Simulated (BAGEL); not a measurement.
**C2H6Si (SMILES C[Si]C) at HF/6-31G(d) (density fitting with qzvpp-jkfit, spherical functions)**

Aim: the vertical ionisation energy of C2H6Si at HF/6-31G* (density fitting with qzvpp-jkfit, spherical functions), from 2 runs. 

The results are computed with BAGEL 1.2.2.

2 further runs of the same task are left out: 2 set aside as unsound or not needed.

## 1. The structure to begin with

C2H6Si has 9 atoms, charge 0, and is taken as a singlet. SMILES: `C[Si]C`. The coordinates come from a PBE0-D4/def2-TZVP relaxation.

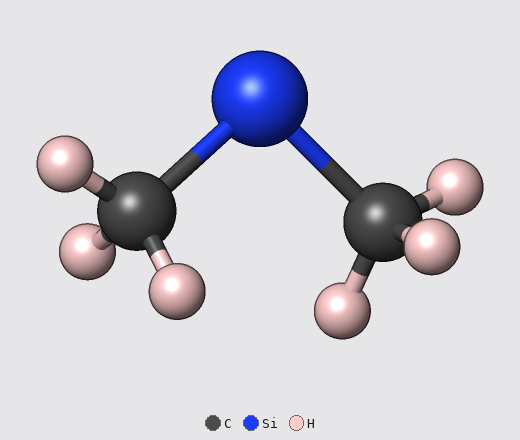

The structure, seen from a chosen angle (carbon dark grey, silicon blue, hydrogen pink).

## 2. A single-point energy at HF/6-31G(d) (density fitting with qzvpp-jkfit, spherical functions)

Input file calc.json:

```json
{ "bagel": [

{
  "title": "molecule",
  "basis": "6-31gs.json",
  "df_basis": "qzvpp-jkfit",
  "angstrom": "true",
  "geometry": [
    { "atom": "C", "xyz": [   -0.527400,    1.047300,   -0.805300 ] },
    { "atom": "Si", "xyz": [    0.896800,   -0.199700,   -0.912800 ] },
    { "atom": "C", "xyz": [    0.601900,   -1.069400,    0.746000 ] },
    { "atom": "H", "xyz": [   -1.430700,    0.480400,   -1.082200 ] },
    { "atom": "H", "xyz": [   -0.439700,    1.875000,   -1.511000 ] },
    { "atom": "H", "xyz": [   -0.703500,    1.436700,    0.202600 ] },
    { "atom": "H", "xyz": [   -0.455600,   -1.193000,    1.001000 ] },
    { "atom": "H", "xyz": [    1.117900,   -2.026600,    0.837300 ] },
    { "atom": "H", "xyz": [    1.028800,   -0.397000,    1.507100 ] }
  ]
},
{ "title": "hf" },
{ "title": "print", "file": "orbitals.molden", "orbitals": "true" }

]}
```

The basis set 6-31G* is read from a file made from the Basis Set Exchange's data (not shown).

Run with:

```console
$ BAGEL_NUM_THREADS=1 BAGEL calc.json > calc.out
```

The program printed:

```text
* using 1 threads per process

  ===============================================================
  ===============================================================

  *** Geometry ***

  { "atom" : "C", "xyz" : [     -0.996642,      1.979110,     -1.521796 ] },
  { "atom" : "Si", "xyz" : [      1.694706,     -0.377378,     -1.724942 ] },
  { "atom" : "C", "xyz" : [      1.137426,     -2.020873,      1.409736 ] },
  { "atom" : "H", "xyz" : [     -2.703631,      0.907824,     -2.045062 ] },
  { "atom" : "H", "xyz" : [     -0.830913,      3.543236,     -2.855376 ] },
  { "atom" : "H", "xyz" : [     -1.329422,      2.714970,      0.382859 ] },
  { "atom" : "H", "xyz" : [     -0.860959,     -2.254443,      1.891616 ] },
  { "atom" : "H", "xyz" : [      2.112525,     -3.829719,      1.582268 ] },
  { "atom" : "H", "xyz" : [      1.944150,     -0.750221,      2.848006 ] },

  Number of auxiliary basis functions:      386

  Since a DF basis is specified, we compute 2- and 3-index integrals:
    o Being stored without compression. Storage requirement is 0.010 GB

  Number of basis functions:       58
  Number of electrons      :       32

    * METHOD: MOLECULE                             0.11

  *** RHF ***

  === Nuclear Repulsion ===
    97.7047894472

      * DIIS with orbital gradients will be used.

  === RHF iteration (6-31gs.json) ===
      0       -367.97805367          0.01814689           0.02
      1       -368.07243706          0.00766883           0.02
      2       -368.08989066          0.00161094           0.02
      3       -368.09126653          0.00019858           0.02
      4       -368.09130038          0.00005704           0.02
      5       -368.09130308          0.00001298           0.02
      6       -368.09130322          0.00000344           0.02
      7       -368.09130323          0.00000062           0.02
      8       -368.09130323          0.00000021           0.02
      9       -368.09130323          0.00000009           0.02
     10       -368.09130323          0.00000003           0.02
     11       -368.09130323          0.00000001           0.02
    * SCF iteration converged.

    * Permanent dipole moment:
           (    0.397319,    -0.087270,    -0.408142) a.u.

    * METHOD: HF                                   0.28

    * METHOD: PRINT                                0.01

  ===============================================================
```

Wall time 0.56 s (1 thread of Arm Neoverse V2, shared host).

## 3. The doublet cation at the same level

Input file input.json:

```json
{ "bagel": [

{
  "title": "molecule",
  "basis": "6-31gs.json",
  "df_basis": "qzvpp-jkfit",
  "angstrom": true,
  "geometry": [
    { "atom": "C", "xyz": [      -0.527400,       1.047300,      -0.805300 ] },
    { "atom": "Si", "xyz": [       0.896800,      -0.199700,      -0.912800 ] },
    { "atom": "C", "xyz": [       0.601900,      -1.069400,       0.746000 ] },
    { "atom": "H", "xyz": [      -1.430700,       0.480400,      -1.082200 ] },
    { "atom": "H", "xyz": [      -0.439700,       1.875000,      -1.511000 ] },
    { "atom": "H", "xyz": [      -0.703500,       1.436700,       0.202600 ] },
    { "atom": "H", "xyz": [      -0.455600,      -1.193000,       1.001000 ] },
    { "atom": "H", "xyz": [       1.117900,      -2.026600,       0.837300 ] },
    { "atom": "H", "xyz": [       1.028800,      -0.397000,       1.507100 ] }
  ]
},

{
  "title": "uhf",
  "charge": 1,
  "nopen": 1
},

{
  "title": "print",
  "file": "orbitals.molden",
  "orbitals": true
}

]}
```

The basis set 6-31G* is read from a file made from the Basis Set Exchange's data (not shown).

Run with:

```console
$ BAGEL_NUM_THREADS=1 BAGEL input.json > input.out
```

The program printed:

```text
* using 1 threads per process

  ===============================================================
  ===============================================================

  *** Geometry ***

  { "atom" : "C", "xyz" : [     -0.996642,      1.979110,     -1.521796 ] },
  { "atom" : "Si", "xyz" : [      1.694706,     -0.377378,     -1.724942 ] },
  { "atom" : "C", "xyz" : [      1.137426,     -2.020873,      1.409736 ] },
  { "atom" : "H", "xyz" : [     -2.703631,      0.907824,     -2.045062 ] },
  { "atom" : "H", "xyz" : [     -0.830913,      3.543236,     -2.855376 ] },
  { "atom" : "H", "xyz" : [     -1.329422,      2.714970,      0.382859 ] },
  { "atom" : "H", "xyz" : [     -0.860959,     -2.254443,      1.891616 ] },
  { "atom" : "H", "xyz" : [      2.112525,     -3.829719,      1.582268 ] },
  { "atom" : "H", "xyz" : [      1.944150,     -0.750221,      2.848006 ] },

  Number of auxiliary basis functions:      386

  Since a DF basis is specified, we compute 2- and 3-index integrals:
    o Being stored without compression. Storage requirement is 0.010 GB

  Number of basis functions:       58
  Number of electrons      :       32

    * METHOD: MOLECULE                             0.11

  *** Open-shell HF ***

  === Nuclear Repulsion ===
    97.7047894472

      * DIIS with orbital gradients will be used.

  === UHF iteration (6-31gs.json) ===
      0       -367.70204557          0.03305238           0.04
      1       -367.80887214          0.01394361           0.04
      2       -367.82397955          0.00576880           0.04
      3       -367.82707107          0.00140599           0.04
      4       -367.82758056          0.00033425           0.04
      5       -367.82762328          0.00013243           0.04
      6       -367.82763401          0.00003616           0.04
      7       -367.82763581          0.00001569           0.04
      8       -367.82763655          0.00000383           0.04
      9       -367.82763663          0.00000156           0.04
     10       -367.82763665          0.00000056           0.04
     11       -367.82763665          0.00000021           0.04
     12       -367.82763665          0.00000008           0.04
     13       -367.82763665          0.00000003           0.04
     14       -367.82763665          0.00000001           0.04
     15       -367.82763665          0.00000001           0.04
    * SCF iteration converged.

    * S^2 (UHF) is 0.7585

    * Permanent dipole moment:
           (   -0.466721,     0.102578,     0.480079) a.u.

    * METHOD: UHF                                  0.64

    * METHOD: PRINT                                0.01

  ===============================================================
```

It took 0.91 s on 1 thread of Arm Neoverse V2, shared host.

## 4. Summary of results

At HF/6-31G* (density fitting with qzvpp-jkfit, spherical functions):

```
                                          quantity          value
                      singlet C2H6Si: total energy  -368.09130 Eh
                     singlet C2H6Si: dipole moment         1.46 D
                       singlet C2H6Si: HOMO energy       -8.19 eV
                       singlet C2H6Si: LUMO energy        1.26 eV
                     singlet C2H6Si: HOMO–LUMO gap        9.45 eV
                      doublet cation: total energy  -367.82764 Eh
                              doublet cation: ⟨S²⟩          0.758
vertical ionisation energy (to the doublet cation)       7.175 eV
```

What this shows: Removing an electron at fixed nuclei costs 7.17 eV (165 kcal/mol). −ε(HOMO) before ionisation, 8.19 eV, is 1.02 eV above this ionisation energy.
